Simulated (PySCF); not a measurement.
# C2H9CoN2P3Se2+: ligand-field states

Aim: compute the ligand-field states of C2H9CoN2P3Se2+.

Programs: PySCF 2.14.0, with routines of our own; each step states its level. All values are computed. Atoms count from 0.

### Step 1. The starting structure

19 atoms, charge 1, states of the metal's open shell are computed; geometry from: model geometry, bond lengths from ionic radii.

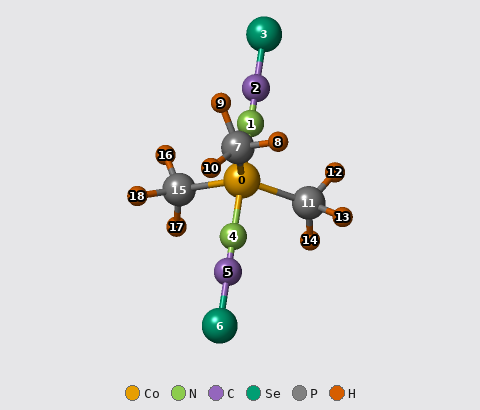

The starting geometry (cobalt amber, nitrogen green, carbon purple, selenium teal, phosphorus grey, hydrogen orange); sticks join atoms by distance alone.

### Step 2. Ligand-field states: state-averaged CASSCF

What the job is given:

```
{"job": {"kind": "lf", "basis": {"metal": "x2c-TZVPall", "ligand": "x2c-SVPall"}, "nevpt": true}, "charge": 1, "metal": "Co", "open_shell": "d6"}
Co     0.000000     0.000000     0.000000
N      0.000000     0.000000     1.865000
C      0.000000     0.000000     3.035000
Se     0.000000     0.000000     4.815000
N      0.000000     0.000000    -1.865000
C      0.000000     0.000000    -3.035000
Se     0.000000     0.000000    -4.815000
P      2.245000     0.000000     0.000000
H      2.933430     1.241960     0.000000
H      2.933430    -0.620980     1.075569
H      2.933430    -0.620980    -1.075569
P     -1.122500     1.944227     0.000000
H     -1.466715     2.540425     1.241960
H     -0.535245     3.078209    -0.620980
H     -2.398185     2.002640    -0.620980
P     -1.122500    -1.944227     0.000000
H     -1.466715    -2.540425     1.241960
H     -2.398185    -2.002640    -0.620980
H     -0.535245    -3.078209    -0.620980
```

Level: state-averaged CASSCF of the metal d shell, SC-NEVPT2 on the averaged canonical orbitals, state-interaction spin-orbit coupling.

Run with:

```bash
OMP_NUM_THREADS=1 python lf_run.py task.json out
```

One launch serves the whole session: the jobs run in the order shown.

What it wrote:

```text
basis functions 267, electrons 174, active (6e, 5o)
stage 1: DIIS on the effective Fock matrix, level shift 0.30
cycle   1  E = -7452.7141965776  dE = -7.453e+03  max|g| = 3.074e+00
cycle   2  E = -7451.7801674053  dE =  9.340e-01  max|g| = 3.355e+00
cycle   3  E = -7445.2257681926  dE =  6.554e+00  max|g| = 3.962e+00
cycle   4  E = -7458.4193919985  dE = -1.319e+01  max|g| = 1.274e+00
cycle   5  E = -7458.7127883542  dE = -2.934e-01  max|g| = 8.433e-01
cycle   6  E = -7460.2481781549  dE = -1.535e+00  max|g| = 3.699e-01
cycle   7  E = -7460.7347915274  dE = -4.866e-01  max|g| = 1.007e-01
cycle   8  E = -7460.7018481898  dE =  3.294e-02  max|g| = 1.783e-01
cycle   9  E = -7460.4625111491  dE =  2.393e-01  max|g| = 3.134e-01
cycle  10  E = -7459.9807946476  dE =  4.817e-01  max|g| = 5.484e-01
cycle  11  E = -7459.4347847498  dE =  5.460e-01  max|g| = 7.522e-01
cycle  12  E = -7459.1970901401  dE =  2.377e-01  max|g| = 8.206e-01
cycle  13  E = -7459.0405320903  dE =  1.566e-01  max|g| = 8.698e-01
cycle  14  E = -7458.9643647613  dE =  7.617e-02  max|g| = 9.316e-01
cycle  15  E = -7458.9852303641  dE = -2.087e-02  max|g| = 9.240e-01
stage 2: quasi-Newton rotations from the point of smallest gradient
cycle  17  E = -7460.7763060662  dE = -4.151e-02  max|g| = 2.116e-01
cycle  18  E = -7460.8123360607  dE = -3.603e-02  max|g| = 5.043e-02
cycle  19  E = -7460.8290649215  dE = -1.673e-02  max|g| = 9.378e-02
cycle  20  E = -7460.8389116954  dE = -9.847e-03  max|g| = 1.449e-02
cycle  21  E = -7460.8398681489  dE = -9.565e-04  max|g| = 4.902e-03
cycle  22  E = -7460.8400424319  dE = -1.743e-04  max|g| = 1.663e-03
cycle  23  E = -7460.8400678717  dE = -2.544e-05  max|g| = 7.405e-04
cycle  24  E = -7460.8400730327  dE = -5.161e-06  max|g| = 4.232e-04
cycle  25  E = -7460.8400742597  dE = -1.227e-06  max|g| = 2.367e-04
cycle  26  E = -7460.8400745436  dE = -2.839e-07  max|g| = 1.173e-04
cycle  27  E = -7460.8400746330  dE = -8.943e-08  max|g| = 5.636e-05
cycle  28  E = -7460.8400746565  dE = -2.350e-08  max|g| = 2.349e-05
cycle  29  E = -7460.8400746608  dE = -4.216e-09  max|g| = 1.396e-05
cycle  30  E = -7460.8400746617  dE = -9.713e-10  max|g| = 8.259e-06
converged average energy = -7460.8400746617

 mult deg   label        CASSCF/cm-1   NEVPT2/cm-1
   3   1   3H                  0.0           0.0
   3   1   3F               2586.4        3701.8
   3   1   3F               2503.3        3965.7
   3   1   3H               5497.4        7485.6
   3   1   3H               5533.9        7554.6
   1   1   1I               9431.2        9051.3
   1   1   1I               9435.8        9068.5
   5   2   5D               -423.4        9822.9
   5   1   5D              -1226.1       10116.5
   5   1   5D              -1151.7       10318.1
   1   1   1G              11410.0       10906.2
   1   1   1G              14893.2       15201.1
   1   1   1G              14903.4       15204.5
   1   1   1I              17637.3       19770.1
   3   1   3F              17587.5       20327.4
   1   1   1I              17626.4       20490.7
   3   1   3H              18716.8       27336.4
   3   1   3H              18724.7       27354.0
   3   1   3H              18881.2       28138.8
   3   1   3H              18965.1       28353.1
   3   1   3F              21404.9       28841.6
   3   1   3F              21423.1       28905.7
   1   1   1I              25493.8       30023.2
   1   1   1I              25523.6       30043.2
   3   1   3G              22939.0       30361.7
   3   1   3G              23039.3       30585.8
   3   1   3G              24043.4       31198.5
   3   2   3H              21952.9       31422.9
   3   1   3G              23663.4       31520.8
   3   1   3F              23511.4       31542.4
   3   1   3F              23551.0       31732.0
   3   1   3P              26219.1       32926.6
   3   2   3D              27801.9       32981.1
   3   1   3D              26929.5       34529.8
   3   1   3D              26932.3       34552.3
   1   1   1S              30331.3       34805.9
   3   1   3G              27744.2       35825.3
   5   1   5D              19231.6       36154.9
   1   1   1I              28078.6       36216.5
   1   1   1I              28088.9       36240.7
   1   1   1G              32618.1       37828.2
   1   1   1G              32600.3       38266.0
   1   1   1D              33795.8       38716.5
   1   1   1D              33774.1       38755.2
   1   1   1G              33169.1       41380.7
   1   1   1G              33112.8       41650.0
   1   1   1G              38292.6       42368.0
   1   1   1G              37486.6       42369.9
   1   1   1I              36223.5       43597.3
   1   1   1I              36297.4       43753.0
   1   2   1G              39697.8       44230.8
   1   1   1F              43145.3       47397.7
   3   1   3D              41860.2       51212.0
   3   1   3D              41876.6       51548.3
   3   1   3G              42099.9       53342.1
   3   1   3G              42169.4       53490.7
   3   1   3G              41255.0       54128.2
   3   1   3G              41295.1       54504.7
   3   1   3H              41069.1       55942.5
   3   1   3H              41778.9       56489.6

spin-orbit levels / cm-1
      0.00  x1  3H 0.98
     81.89  x1  3H 0.99
     82.40  x1  3H 0.99
   3149.36  x1  3F 0.57 3F 0.41
   3149.52  x1  3F 0.57 3F 0.41
   3821.67  x1  3F 0.99
   4083.04  x1  3F 0.99
   4677.56  x1  3F 0.58 3F 0.42
   4678.57  x1  3F 0.58 3F 0.42
   7439.08  x1  3H 0.60 3H 0.39
   7439.51  x1  3H 0.60 3H 0.39
   7539.59  x1  3H 0.97
   7606.20  x1  3H 0.97
   7743.11  x1  3H 0.58 3H 0.37
   7754.83  x1  3H 0.58 3H 0.38
   9244.94  x1  1I 0.98
   9261.80  x1  1I 0.98
   9563.54  x1  5D 0.84 5D 0.10 5D 0.06
   9564.02  x1  5D 0.84 5D 0.10 5D 0.06
   9653.44  x1  5D 0.81 5D 0.19
   9685.35  x1  5D 0.87 5D 0.13
   9831.63  x1  5D 0.87 5D 0.08 5D 0.05
   9832.87  x1  5D 0.87 5D 0.08 5D 0.05
   9956.92  x1  5D 0.60 5D 0.30 5D 0.08
   9957.02  x1  5D 0.60 5D 0.31 5D 0.07
  10044.16  x1  5D 0.86 5D 0.13
  10049.85  x1  5D 0.86 5D 0.13
  10263.59  x1  5D 0.52 5D 0.30 5D 0.17
  10265.98  x1  5D 0.52 5D 0.29 5D 0.19
  10277.85  x1  5D 0.99
```

Run time: 85 s. Hardware: 1 thread of Arm Neoverse V1, shared host; peak memory 0.92 GiB.

Warnings kept with the result: strongly covalent, metal-shell active space is small for this complex.

Key values:

```
             quantity     value
spin-orbit constant ζ  498 cm⁻¹
```

Powder susceptibility:

| T (K) | χT (cm³ K/mol) | μ(eff) |
| --- | --- | --- |
| 2 | 0.042 | 0.58 |
| 5 | 0.105 | 0.92 |
| 10 | 0.210 | 1.30 |
| 20 | 0.420 | 1.83 |
| 30 | 0.614 | 2.22 |
| 50 | 0.883 | 2.66 |
| 75 | 1.037 | 2.88 |
| 100 | 1.104 | 2.97 |
| 150 | 1.159 | 3.04 |
| 200 | 1.183 | 3.08 |
| 250 | 1.199 | 3.10 |
| 300 | 1.212 | 3.11 |

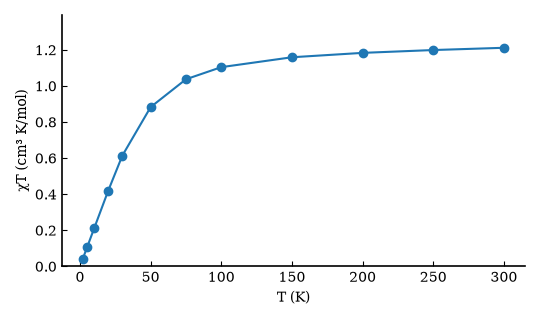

χT against temperature.

### Step 3. Ligand-field states: state-averaged CASSCF (x2c False)

The job, as its differences from that of step 2:

```diff
@@ -1,2 +1,2 @@
-{"job": {"kind": "lf", "basis": {"metal": "x2c-TZVPall", "ligand": "x2c-SVPall"}, "nevpt": true}, "charge": 1, "metal": "Co", "open_shell": "d6"}
+{"job": {"kind": "lf", "basis": {"metal": "x2c-TZVPall", "ligand": "x2c-SVPall"}, "nevpt": true, "x2c": false}, "charge": 1, "metal": "Co", "open_shell": "d6"}
 Co     0.000000     0.000000     0.000000
```

Level: state-averaged CASSCF of the metal d shell, SC-NEVPT2 on the averaged canonical orbitals, state-interaction spin-orbit coupling.

What it wrote:

```text
basis functions 267, electrons 174, active (6e, 5o)
stage 1: DIIS on the effective Fock matrix, level shift 0.30
cycle   1  E = -7354.9050258638  dE = -7.355e+03  max|g| = 3.193e+00
cycle   2  E = -7354.0489999664  dE =  8.560e-01  max|g| = 3.383e+00
cycle   3  E = -7347.4042426512  dE =  6.645e+00  max|g| = 4.021e+00
cycle   4  E = -7361.0057360366  dE = -1.360e+01  max|g| = 1.251e+00
cycle   5  E = -7360.9328135532  dE =  7.292e-02  max|g| = 7.415e-01
cycle   6  E = -7362.5163488000  dE = -1.584e+00  max|g| = 2.867e-01
cycle   7  E = -7362.5713657010  dE = -5.502e-02  max|g| = 3.669e-01
cycle   8  E = -7362.6744989224  dE = -1.031e-01  max|g| = 3.655e-01
cycle   9  E = -7362.8195642957  dE = -1.451e-01  max|g| = 3.613e-01
cycle  10  E = -7362.9603026569  dE = -1.407e-01  max|g| = 2.281e-01
cycle  11  E = -7363.0720909314  dE = -1.118e-01  max|g| = 1.256e-01
cycle  12  E = -7363.1475541598  dE = -7.546e-02  max|g| = 6.052e-02
cycle  13  E = -7363.1620469834  dE = -1.449e-02  max|g| = 4.894e-02
cycle  14  E = -7363.1311623421  dE =  3.088e-02  max|g| = 1.333e-01
cycle  15  E = -7362.8530164755  dE =  2.781e-01  max|g| = 4.438e-01
stage 2: quasi-Newton rotations from the point of smallest gradient
cycle  18  E = -7363.1696903789  dE = -7.643e-03  max|g| = 2.181e-02
cycle  19  E = -7363.1816569985  dE = -1.197e-02  max|g| = 3.000e-02
cycle  20  E = -7363.1998498906  dE = -1.819e-02  max|g| = 4.664e-02
cycle  21  E = -7363.2123550128  dE = -1.251e-02  max|g| = 7.481e-02
cycle  23  E = -7363.2394344854  dE = -2.708e-02  max|g| = 9.133e-02
cycle  24  E = -7363.2516399130  dE = -1.221e-02  max|g| = 4.345e-02
cycle  25  E = -7363.2595698352  dE = -7.930e-03  max|g| = 1.663e-02
cycle  26  E = -7363.2607901834  dE = -1.220e-03  max|g| = 1.001e-02
cycle  27  E = -7363.2612486755  dE = -4.585e-04  max|g| = 7.098e-03
cycle  28  E = -7363.2614024399  dE = -1.538e-04  max|g| = 2.366e-03
cycle  29  E = -7363.2614315424  dE = -2.910e-05  max|g| = 1.072e-03
cycle  30  E = -7363.2614403899  dE = -8.847e-06  max|g| = 6.869e-04
cycle  31  E = -7363.2614427474  dE = -2.358e-06  max|g| = 2.629e-04
cycle  32  E = -7363.2614431248  dE = -3.774e-07  max|g| = 1.687e-04
cycle  33  E = -7363.2614432090  dE = -8.417e-08  max|g| = 5.638e-05
cycle  34  E = -7363.2614432224  dE = -1.346e-08  max|g| = 2.946e-05
cycle  35  E = -7363.2614432263  dE = -3.876e-09  max|g| = 1.705e-05
cycle  36  E = -7363.2614432271  dE = -8.076e-10  max|g| = 5.620e-06
converged average energy = -7363.2614432271

 mult deg   label        CASSCF/cm-1   NEVPT2/cm-1
   3   1   3H                  0.0           0.0
   3   1   3F               2640.7        4146.3
   3   1   3F               2532.6        4443.9
   3   1   3H               5504.8        7918.9
   3   1   3H               5541.4        7990.3
   1   1   1I               9288.2        8836.5
   1   1   1I               9292.7        8854.6
   5   2   5D               -249.2       10347.6
   1   1   1G              11285.1       10771.6
   5   1   5D               -868.0       11160.4
   5   1   5D               -795.1       11369.4
   1   1   1G              14812.0       15562.2
   1   1   1G              14822.3       15566.7
   1   1   1I              17548.5       20055.1
   1   1   1I              17503.8       20878.8
   3   1   3F              17635.8       21010.8
   3   1   3H              18679.0       27573.7
   3   1   3H              18686.9       27595.0
   3   1   3H              19010.9       28815.8
   3   1   3H              19095.3       29038.8
   3   1   3F              21366.5       29122.1
   3   1   3F              21384.9       29187.9
   1   1   1I              25540.3       30735.2
   1   1   1I              25570.2       30759.4
   3   1   3G              22955.8       30792.8
   3   1   3G              23057.7       31014.2
   3   1   3G              23963.7       31398.0
   3   1   3G              23469.6       31500.3
   3   2   3H              22178.1       32274.3
   3   1   3F              23641.0       32295.3
   3   1   3F              23675.3       32327.1
   3   2   3D              27700.9       33200.1
   3   1   3P              26357.4       33801.1
   3   1   3D              27026.3       35095.8
   3   1   3D              27032.1       35132.0
   1   1   1S              30398.6       35506.3
   1   1   1I              27953.8       36403.3
   1   1   1I              27965.0       36429.8
   3   1   3G              27901.3       36684.2
   5   1   5D              19456.9       36944.9
   1   1   1G              32667.3       38478.2
   1   1   1G              32651.7       38886.2
   1   1   1D              33664.8       38899.8
   1   1   1D              33643.3       38941.3
   1   1   1G              33299.4       42157.7
   1   1   1G              33243.2       42391.1
   1   1   1G              38135.4       42447.0
   1   1   1G              37236.4       42474.0
   1   1   1I              36277.4       44121.4
   1   1   1I              36351.7       44278.6
   1   2   1G              39531.1       44292.5
   1   1   1F              43132.9       48022.5
   3   1   3D              41822.4       51816.8
   3   1   3D              41844.0       52161.5
   3   1   3G              42363.9       54183.7
   3   1   3G              41201.2       54258.4
   3   1   3G              42437.1       54326.7
   3   1   3G              41246.0       54640.6
   3   1   3H              41359.8       56761.3
   3   1   3H              42116.3       57298.3

spin-orbit levels / cm-1
      0.00  x1  3H 0.98
     81.97  x1  3H 0.99
     82.45  x1  3H 0.99
   3593.54  x1  3F 0.58 3F 0.40
   3593.78  x1  3F 0.58 3F 0.40
   4266.20  x1  3F 1.00
   4561.40  x1  3F 0.99
   5147.05  x1  3F 0.59 3F 0.41
   5147.90  x1  3F 0.59 3F 0.41
   7882.74  x1  3H 0.61 3H 0.38
   7883.08  x1  3H 0.61 3H 0.39
   7977.05  x1  3H 0.97
   8046.38  x1  3H 0.97
   8173.26  x1  3H 0.59 3H 0.36
   8197.28  x1  3H 0.59 3H 0.38
   9039.57  x1  1I 0.98
   9057.26  x1  1I 0.98
  10127.08  x1  5D 0.94 5D 0.03
  10127.29  x1  5D 0.94 5D 0.03
  10233.73  x1  5D 0.92 5D 0.08
  10247.33  x1  5D 0.94 5D 0.06
  10395.52  x1  5D 0.94 5D 0.03
  10398.43  x1  5D 0.94 5D 0.03
  10583.88  x1  5D 0.97
  10589.74  x1  5D 0.96
  10801.05  x1  5D 0.97
  10801.07  x1  5D 0.97
  11006.90  x1  5D 0.41 1G 0.35 5D 0.22
  11012.17  x1  5D 0.57 5D 0.39
  11021.97  x1  1G 0.62 5D 0.18 5D 0.16
```

Run time: 94 s. Hardware: 1 thread of Arm Neoverse V1, shared host; peak memory 0.91 GiB.

Warnings kept with the result: strongly covalent, metal-shell active space is small for this complex.

Key values:

```
             quantity     value
spin-orbit constant ζ  502 cm⁻¹
```

Powder susceptibility:

```
T (K)  χT (cm³ K/mol)  μ(eff)
    2           0.042    0.58
   20           0.414    1.82
  100           1.092    2.96
  300           1.197    3.09
```

(Continued in part 2 of 2.)
